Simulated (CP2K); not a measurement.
**Inner-shell spectrum of toluene**

Where do the core excitations of toluene lie (C K edge), and which settings decide that?

Main program and level: CP2K 2026.2; linear-response TDDFT with core-valence separation, all-electron GAPW.

## 1. The structure

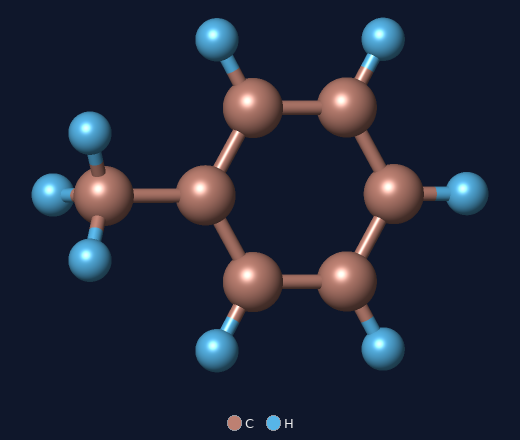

Start, viewed tilted; carbon pink, hydrogen blue.

Bond lengths: C1–C2 1.500 Å, C2–C3 1.400 Å, C3–C4 1.396 Å, C4–C5 1.394 Å, C5–C6 1.394 Å, C2–C7 1.400 Å, C6–C7 1.396 Å, C1–H8 1.095 Å, C1–H9 1.095 Å, C1–H10 1.094 Å, C3–H11 1.088 Å, C4–H12 1.087 Å, C5–H13 1.087 Å, C6–H14 1.087 Å. Angles: C1–C2–C3 120.4°, C1–C2–C7 120.4°, C3–C2–C7 119.1°, C2–C1–H8 110.9°, C2–C1–H9 110.9°, C2–C1–H10 110.0°, H8–C1–H9 107.2°, H8–C1–H10 108.9°, H9–C1–H10 108.9°, C2–C3–C4 120.4°, C2–C3–H11 120.3°, C4–C3–H11 119.2°, C3–C4–C5 120.1°, C3–C4–H12 119.9°.

## 2. Relaxing the start structure

The start structure is a rough guess, built from the bonding pattern.

Input file run.inp:

```
&GLOBAL
  PROJECT mol
  RUN_TYPE GEO_OPT
  PRINT_LEVEL LOW
  PREFERRED_DIAG_LIBRARY SCALAPACK
&END GLOBAL
&MOTION
  &GEO_OPT
    OPTIMIZER BFGS
    MAX_ITER 60
    MAX_FORCE 6.0E-4
    MAX_DR 6.0E-3
    RMS_DR 3.0E-3
  &END GEO_OPT
&END MOTION
&FORCE_EVAL
  &DFT
    BASIS_SET_FILE_NAME BASIS_MOLOPT_UZH
    POTENTIAL_FILE_NAME POTENTIAL_UZH
    CHARGE 0
    &MGRID
      CUTOFF 320
      REL_CUTOFF 40
    &END MGRID
    &SCF
      EPS_SCF 1.0E-6
      MAX_SCF 60
    &END SCF
    &XC
      &XC_FUNCTIONAL PBE
      &END XC_FUNCTIONAL
    &END XC
  &END DFT
  &SUBSYS
    &CELL
      ABC 13 13 13
      PERIODIC XYZ
    &END CELL
    &TOPOLOGY
      &CENTER_COORDINATES
      &END CENTER_COORDINATES
    &END TOPOLOGY
    &COORD
      C    -2.219100   -0.098800   -0.002900
      C    -0.721100   -0.028300    0.023600
      C     0.040900   -1.191200    0.191200
      C     1.435500   -1.129800    0.184400
      C     2.079700    0.092100   -0.000500
      C     1.329900    1.252600   -0.182800
      C    -0.064800    1.192500   -0.176100
      H    -2.660600    0.831700    0.369000
      H    -2.583400   -0.909100    0.637300
      H    -2.567400   -0.271900   -1.025800
      H    -0.448000   -2.152800    0.329200
      H     2.019000   -2.036400    0.320400
      H     3.165200    0.139300   -0.006600
      H     1.831000    2.205100   -0.333300
      H    -0.636800    2.105000   -0.327000
    &END COORD
    &KIND C
      BASIS_SET TZV2P-MOLOPT-PBE-GTH-q4
      POTENTIAL GTH-PBE-q4
    &END KIND
    &KIND H
      BASIS_SET TZV2P-MOLOPT-PBE-GTH-q1
      POTENTIAL GTH-PBE-q1
    &END KIND
  &END SUBSYS
&END FORCE_EVAL
```

On the command line:

```sh
> OMP_NUM_THREADS=4 cp2k.psmp -i run.inp -o run.out
```

Numbers of over 12 decimals in the logs are rounded to 6 here.

What it wrote:

```text
 [... set-up and first SCF ...]
    14 DIIS/Diag.  0.12E-05    0.8     0.00000081       -44.5724770237 -4.19E-12
  *** SCF run converged in    14 steps ***
  Electronic density on regular grids:        -36.0000000000        0.0000000000
  Core density on regular grids:               35.9999999971       -0.0000000029
  Total charge density on r-space grids:       -0.0000000028
  Total charge density g-space grids:          -0.0000000028
  Overlap energy of the core charge distribution:               3.89836e-06
[...]
Total charge density on r-space grids:       -0.0000000029
  Total charge density g-space grids:          -0.0000000029
  Overlap energy of the core charge distribution:               3.54868e-06
  Self energy of the core charge distribution:               -104.572442
  Core Hamiltonian energy:                                     33.138459
  Hartree energy:                                              41.894142
  Exchange-correlation energy:                                -15.033172
  Total energy:                                               -44.573009
 ENERGY| Total FORCE_EVAL ( QS ) energy [hartree]            -44.573009
```

Wall time 77 s (4 threads of Arm Neoverse V2, shared host); peak memory 1.3 GiB; 3.3 min of CPU time.

The optimisation converged. Bond lengths (Å): C1–C2 1.508, C2–C3 1.404, C2–C7 1.404, C3–C4 1.397, C4–C5 1.398, C5–C6 1.398, C6–C7 1.398, C–H 1.090 to 1.101.

## 3. C K edge, PBEh(45%), aug-cc-pVDZ

One atom of each bonding pattern is excited: C1 (bonded to C and 3 H), C2 (bonded to 3 C), C3 (bonded to 2 C and H), counted 2 times, C4 (bonded to 2 C and H), counted 2 times and C5 (bonded to 2 C and H).

Input file run.inp:

```
&GLOBAL
  PROJECT mol
  RUN_TYPE ENERGY
  PRINT_LEVEL LOW
  PREFERRED_DIAG_LIBRARY SCALAPACK
&END GLOBAL
&FORCE_EVAL
  &DFT
    BASIS_SET_FILE_NAME EMSL_BASIS_SETS
    POTENTIAL_FILE_NAME POTENTIAL
    AUTO_BASIS RI_XAS MEDIUM
    CHARGE 0
    &MGRID
      CUTOFF 300
      REL_CUTOFF 50
      NGRIDS 5
    &END MGRID
    &QS
      METHOD GAPW
    &END QS
    &POISSON
      PERIODIC NONE
      PSOLVER WAVELET
    &END POISSON
    &SCF
      SCF_GUESS ATOMIC
      EPS_SCF 1.0E-07
      MAX_SCF 60
    &END SCF
    &XC
      &XC_FUNCTIONAL
        &HYB_GGA_XC_PBEH
          _BETA 0.45
        &END HYB_GGA_XC_PBEH
      &END XC_FUNCTIONAL
      &HF
        FRACTION 0.45
        &MEMORY
          MAX_MEMORY 6000
        &END MEMORY
      &END HF
    &END XC
    &XAS_TDP
      &DONOR_STATES
        DEFINE_EXCITED BY_INDEX
        ATOM_LIST 1 2 3 4 5
        STATE_TYPES 1s 1s 1s 1s 1s
        N_SEARCH 7
        LOCALIZE
      &END DONOR_STATES
      TAMM_DANCOFF T
      N_EXCITED 30
      GRID C 150 200
      &KERNEL
        RI_REGION 3
        &XC_FUNCTIONAL
          &HYB_GGA_XC_PBEH
            _BETA 0.45
          &END HYB_GGA_XC_PBEH
        &END XC_FUNCTIONAL
        &EXACT_EXCHANGE
          FRACTION 0.45
        &END EXACT_EXCHANGE
      &END KERNEL
    &END XAS_TDP
    &LOCALIZE
    &END LOCALIZE
  &END DFT
  &SUBSYS
    &CELL
      ABC 14 14 14
      PERIODIC NONE
    &END CELL
    &TOPOLOGY
      &CENTER_COORDINATES
      &END CENTER_COORDINATES
    &END TOPOLOGY
    &COORD
      C    -2.230403   -0.099368   -0.002845
      C    -0.723571   -0.030852    0.009946
      C     0.050138   -1.187971    0.189997
      C     1.446230   -1.130204    0.180926
      C     2.097762    0.092537   -0.006647
      C     1.340285    1.253638   -0.185138
      C    -0.055806    1.189826   -0.175734
      H    -2.677781    0.836791    0.356364
      H    -2.599724   -0.919589    0.626974
      H    -2.611312   -0.273596   -1.021108
      H    -0.448630   -2.146461    0.345209
      H     2.026547   -2.041790    0.326634
      H     3.186750    0.140317   -0.007701
      H     1.837597    2.213426   -0.327687
      H    -0.638083    2.103296   -0.309191
    &END COORD
    &KIND C
      BASIS_SET aug-cc-pVDZ
      POTENTIAL ALL
    &END KIND
    &KIND H
      BASIS_SET aug-cc-pVDZ
      POTENTIAL ALL
    &END KIND
  &END SUBSYS
&END FORCE_EVAL
```

What it wrote:

```text
[banner, memory and clock lines left out]
 [... set-up lines ...]
 [... banner ...]
 TOTAL NUMBERS AND MAXIMUM NUMBERS
  Total number of            - Atomic kinds:                                   2
                             - Atoms:                                         15
                             - Shell sets:                                    96
                             - Shells:                                       103
                             - Primitive Cartesian functions:                175
                             - Cartesian basis functions:                    247
                             - Spherical basis functions:                    233
  Maximum angular momentum of the orbital basis functions:                     2
 SCF PARAMETERS         Density guess:                                    ATOMIC
                        max_scf:                                              60
                        max_scf_history:                                       0
                        max_diis:                                              4
                        eps_scf:                                        1.00E-07
                        eps_scf_history:                                0.00E+00
                        eps_diis:                                       1.00E-01
                        eps_eigval:                                     1.00E-05
                        level_shift [a.u.]:                             0.000000
                        Mixing method:                           DIRECT_P_MIXING
                        No outer SCF
 Extrapolation method: initial_guess
 Number of electrons:                                                         50
 Number of occupied orbitals:                                                 25
 Number of molecular orbitals:                                                25
 Number of orbital functions:                                                233
 Number of independent orbital functions:                                    233
 SCF WAVEFUNCTION OPTIMIZATION
  Step     Update method      Time    Convergence         Total energy    Change
     1 P_Mix/Diag. 0.40E+00   12.3     4.92502490      -273.4929929675 -2.73E+02
     2 P_Mix/Diag. 0.40E+00    2.5     2.74080509      -272.3360070600  1.16E+00
     3 P_Mix/Diag. 0.40E+00    2.7     1.58213602      -271.8145898978  5.21E-01
     4 P_Mix/Diag. 0.40E+00    2.5     0.91771544      -271.5682809978  2.46E-01
     5 P_Mix/Diag. 0.40E+00    2.5     0.53036823      -271.4452105360  1.23E-01
     6 P_Mix/Diag. 0.40E+00    2.5     0.30409609      -271.3805151926  6.47E-02
     7 P_Mix/Diag. 0.40E+00    2.5     0.17241265      -271.3450904091  3.54E-02
     8 P_Mix/Diag. 0.40E+00    2.5     0.09632751      -271.3250985478  2.00E-02
     9 DIIS/Diag.  0.10E-02    2.5     0.06989859      -271.3135759408  1.15E-02
    10 DIIS/Diag.  0.53E-04    2.5     0.00012497      -271.2970096532  1.66E-02
    11 DIIS/Diag.  0.36E-04    2.5     0.00039840      -271.2970096642 -1.10E-08
    12 DIIS/Diag.  0.27E-04    2.5     0.00012808      -271.2970096681 -3.98E-09
    13 DIIS/Diag.  0.35E-05    2.5     0.00000471      -271.2970096696 -1.43E-09
    14 DIIS/Diag.  0.84E-06    2.6     0.00000155      -271.2970096696 -1.18E-11
    15 DIIS/Diag.  0.31E-06    2.5     0.00000075      -271.2970096696 -8.53E-13
    16 DIIS/Diag.  0.22E-06    2.6     0.00000059      -271.2970096696  2.84E-13
    17 DIIS/Diag.  0.47E-07    2.6     0.00000012      -271.2970096696 -3.41E-13
    18 DIIS/Diag.  0.35E-07    2.6     0.00000003      -271.2970096696 -1.71E-13
  *** SCF run converged in    18 steps ***
  Electronic density on regular grids:        -36.9273490138       13.0726509862
  Core density on regular grids:               50.0000000000       -0.0000000000
  Hard and soft densities (Lebedev):         -310.2392166029     -297.1665651660
  Total Rho_soft + Rho1_hard - Rho1_soft      -50.0000004506
  Total charge density (r-space):              -0.0000004506
  Total Rho_soft + Rho0_soft (g-space):        -0.0000005274
  Overlap energy of the core charge distribution:               1.32281e-05
  Self energy of the core charge distribution:               -215.073018
  Core Hamiltonian energy:                                    -47.522671
  Hartree energy:                                              87.882301
  Exchange-correlation energy:                                 -9.230486
  Hartree-Fock Exchange energy:                               -17.597920
  GAPW| Exc from hard and soft atomic rho1:                   -13.822008
  GAPW| local Eh = 1 center integrals:                        -55.933221
  Total energy:                                              -271.297010
  !===========================================================================!
  !                              XAS TDP                                      !
  !    Starting TDDFPT driven X-rays absorption spectroscopy calculations     !
  !===========================================================================!
  # Create and initialize the XAS_TDP environment
 LOCALIZE| The spread relative to a set of orbitals is computed
 LOCALIZE| Orbitals to be localized: Those with index between          1 and        7
 LOCALIZE| Spread defined by the Berry phase operator
[...]
[... set-up lines ...]
  XAS_TDP| Exact Exchange Kernel: Yes
  EXACT_EXCHANGE| Scale: 0.450
  EXACT_EXCHANGE| Potential : Coulomb
  EXACT_EXCHANGE| EPS_SCREENING: 1.0E-08
  XAS_TDP| Overlap matrix occupation:  1.00
  # Localizing core orbitals for better identification
    Spread Functional     sum_in -w_i ln(|z_in|^2)    sum_in w_i(1-|z_in|^2)
                          sum_in w_i(1-|z_in|^2)/n
    Initial Spread (Berry) :                20.5961841279       18.3887657953
                                             2.6269665422
    Localization by iterative Jacobi rotation
    Localization  for spin   1 converged in      4 iterations
    Spread Functional     sum_in -w_i ln(|z_in|^2)    sum_in w_i(1-|z_in|^2)
                          sum_in w_i(1-|z_in|^2)/n
    Total Spread (Berry) :                   0.6891287267        0.6884913598
                                             0.0983559085
  # Diagonalize localized MOs wrt the KS matrix in the subspace of each excited
    atom for better donor state identification.
  # Assign the relevant subset of the    7  lowest energy MOs to excited atoms
                    Associated    Associated        Distance to   MO spread (Ang^2)
  Spin  MO index    atom index     atom kind    MO center (Ang)   -w_i ln(|z_ij|^2)
     1         1             2             C          6.672E-06           2.756E-02
     1         2             4             C          2.880E-06           2.757E-02
     1         4             5             C          8.975E-07           2.757E-02
     1         6             3             C          5.620E-07           2.757E-02
     1         7             1             C          5.074E-06           2.757E-02
  # Integrating the xc kernel on the atomic grids ...
      Excited atom, natoms in RI_REGION:
                 1                    9
                 2                   12
                 3                   10
                 4                    9
                 5                    9
  # Computing the RI 3-center Coulomb integrals ...
  # Computing the RI 3-center Exchange integrals for batch    1(/   3) of 2 atoms of kind: C
  # Start of calculations for donor state of type 1s for atom   3 of kind C
    The following localized MO(s) have been associated with the donor state(s)
    based on the overlap with the components of a minimal STO basis:
                                             Spin   MO index     overlap(sum)
                                                1          6          0.97231
    The next best overlap for spin 1 is 0.00000 for MO with index    1
    Mulliken population analysis retricted to the associated MO(s) yields:
                                                  Spin  MO index     charge
                                                     1         6      0.970
    Calculations done:
    First singlet XAS excitation energy (eV):                281.393449
  # Start of calculations for donor state of type 1s for atom   4 of kind C
    The following localized MO(s) have been associated with the donor state(s)
    based on the overlap with the components of a minimal STO basis:
                                             Spin   MO index     overlap(sum)
                                                1          2          0.97648
    The next best overlap for spin 1 is 0.00000 for MO with index    1
    Mulliken population analysis retricted to the associated MO(s) yields:
                                                  Spin  MO index     charge
                                                     1         2      0.975
    Calculations done:
    First singlet XAS excitation energy (eV):                281.400722
  # Computing the RI 3-center Exchange integrals for batch    2(/   3) of 1 atoms of kind: C
  # Start of calculations for donor state of type 1s for atom   5 of kind C
    The following localized MO(s) have been associated with the donor state(s)
    based on the overlap with the components of a minimal STO basis:
                                             Spin   MO index     overlap(sum)
                                                1          4          0.97635
    The next best overlap for spin 1 is 0.00000 for MO with index    1
    Mulliken population analysis retricted to the associated MO(s) yields:
                                                  Spin  MO index     charge
                                                     1         4      0.975
    Calculations done:
    First singlet XAS excitation energy (eV):                281.467148
  # Computing the RI 3-center Exchange integrals for batch    3(/   3) of 2 atoms of kind: C
  # Start of calculations for donor state of type 1s for atom   1 of kind C
    The following localized MO(s) have been associated with the donor state(s)
    based on the overlap with the components of a minimal STO basis:
                                             Spin   MO index     overlap(sum)
                                                1          7          0.98706
    The next best overlap for spin 1 is 0.00000 for MO with index    1
    Mulliken population analysis retricted to the associated MO(s) yields:
                                                  Spin  MO index     charge
                                                     1         7      0.986
    Calculations done:
    First singlet XAS excitation energy (eV):                283.558396
  # Start of calculations for donor state of type 1s for atom   2 of kind C
    The following localized MO(s) have been associated with the donor state(s)
    based on the overlap with the components of a minimal STO basis:
                                             Spin   MO index     overlap(sum)
                                                1          1          0.97632
    The next best overlap for spin 1 is 0.00000 for MO with index    1
    Mulliken population analysis retricted to the associated MO(s) yields:
                                                  Spin  MO index     charge
                                                     1         1      0.975
    Calculations done:
    First singlet XAS excitation energy (eV):                281.634732
  !===========================================================================!
  !     End of TDDFPT driven X-rays absorption spectroscopy calculations      !
  !===========================================================================!
 ENERGY| Total FORCE_EVAL ( QS ) energy [hartree]           -271.297010
```

Elapsed: 71 s, on 4 threads; peak memory 3.2 GiB; 3.7 min of CPU time.

233 basis functions. The leading line of an atom is its first one with 35 % of the strongest within 2.5 eV of its lowest line over the strength cut. The first lines with a strength over 0.0015, states within 0.01 eV together:

| atom | energy (eV) | states | strength, one atom |
| --- | --- | --- | --- |
| C1 (bonded to C and 3 H) | 283.56 | 1 | 0.0031 |
|  | 283.80 | 1 | 0.0061 |
|  | 284.03 | 1 | 0.0044 |
|  | 284.60 | 1 | 0.0144 |
|  | 284.85 | 1 | 0.0171 |
|  | 285.55 | 1 | 0.0053 |
|  | 285.76 | 1 | 0.0021 |
| C2 (bonded to 3 C) | 281.63 | 1 | 0.0552 |
|  | 285.43 | 1 | 0.0018 |
|  | 285.97 | 1 | 0.0034 |
|  | 286.67 | 1 | 0.0024 |
|  | 287.30 | 1 | 0.0037 |
|  | 287.57 | 1 | 0.0025 |
|  | 287.77 | 1 | 0.0073 |
| C3 (bonded to 2 C and H), 2 alike | 281.39 | 1 | 0.0504 |
|  | 284.13 | 1 | 0.0106 |
|  | 285.01 | 1 | 0.0020 |
|  | 285.10 | 1 | 0.0016 |
|  | 285.51 | 1 | 0.0019 |
|  | 285.60 | 1 | 0.0020 |
|  | 286.29 | 1 | 0.0019 |
| C4 (bonded to 2 C and H), 2 alike | 281.40 | 1 | 0.0525 |
|  | 284.16 | 1 | 0.0105 |
|  | 285.15 | 1 | 0.0017 |
|  | 285.71 | 1 | 0.0024 |
|  | 286.00 | 1 | 0.0025 |
|  | 286.81 | 1 | 0.0061 |
|  | 287.45 | 1 | 0.0027 |
| C5 (bonded to 2 C and H) | 281.47 | 1 | 0.0517 |
|  | 284.10 | 1 | 0.0101 |
|  | 285.10 | 1 | 0.0021 |
|  | 285.92 | 1 | 0.0029 |
|  | 286.18 | 1 | 0.0045 |
|  | 286.80 | 1 | 0.0050 |
|  | 287.60 | 1 | 0.0046 |

On this uncorrected scale the thresholds (GW2X ionisation energy less its shift, from the run below) lie at C1 285.8, C2 286.3, C3 285.9, C4 286.0 and C5 285.9 eV; lines above them are discretised continuum.

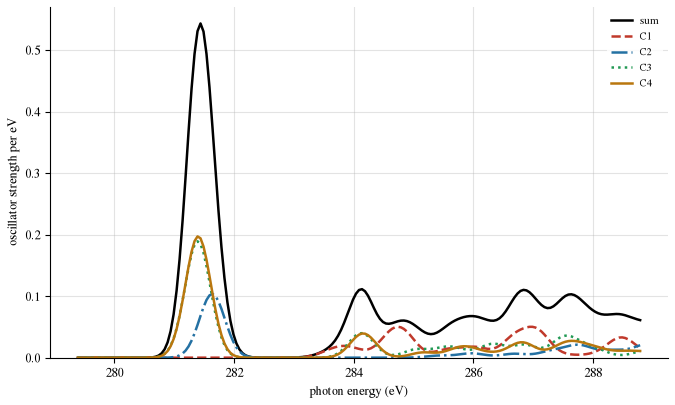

The C K spectrum of all atoms, Gaussian full width 0.5 eV.

[end of part 1 of 2]

[Banner, clock and machine lines of the logs are left out without a mark of their own.]

[Logs are printed without paths, hosts, clocks, repeated set-up lines and the standing remarks that a program may print on its own settings, such as how far it seeks lower states.]

[Hosts, paths, dates, database ids (printed as entryN), source tags and the programs' standing remarks are cut or masked in the printed files.]
